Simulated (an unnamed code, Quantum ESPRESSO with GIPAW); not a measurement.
# What ¹⁷O NMR sees of each atom in Ca₃Al₄P₈O₂₉ glass

Aluminophosphate glass of composition Ca₃Al₄P₈O₂₉, as a cell of 44 atoms that classical molecular dynamics quenched from the melt and PBE relaxed. Each point is one O atom, with its shielding from a GIPAW calculation (PBE, Quantum ESPRESSO) and its coupling from the field gradient by the unnamed code.

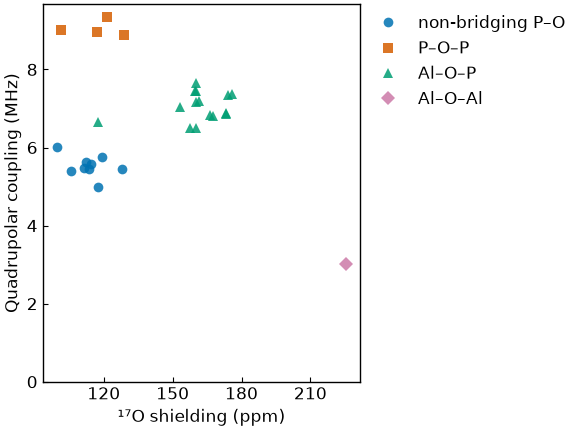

Oxygens bound to one P and not bridging average 113.5 ppm and oxygens in Al–O–P bridges 161.4 ppm. They overlap on this axis, so a line's position alone doesn't always tell them apart. Computed so, ¹⁷O couplings come out about 10 to 20 % above those measured in silica. The cell is small and was cooled many orders of magnitude faster than a real melt, so the shares of the kinds of atom aren't those of the real glass; how the kinds differ is what it shows.

Measured cost of this study's runs, whether or not they are used above (PBE, Ca3Al4P8O29, 44 atoms), on shared hosts:

| program | run | k-mesh | cutoff | hardware | wall time |
| --- | --- | --- | --- | --- | --- |
| unnamed code | cell relaxation | 2×2×2 | 420 eV | 8 threads of Intel Xeon at 2.60GHz (Ice Lake) | 4.4 min |
| unnamed code | SCF and fields at the nuclei | 2×2×2 | 420 eV | 8 threads of Intel Xeon at 2.60GHz (Ice Lake) | 11 s |

Each time is that of one step. Some steps read the files of earlier runs, which need not all be listed here.

[This study's Quantum ESPRESSO runs used a patched development version (8.0dev).]
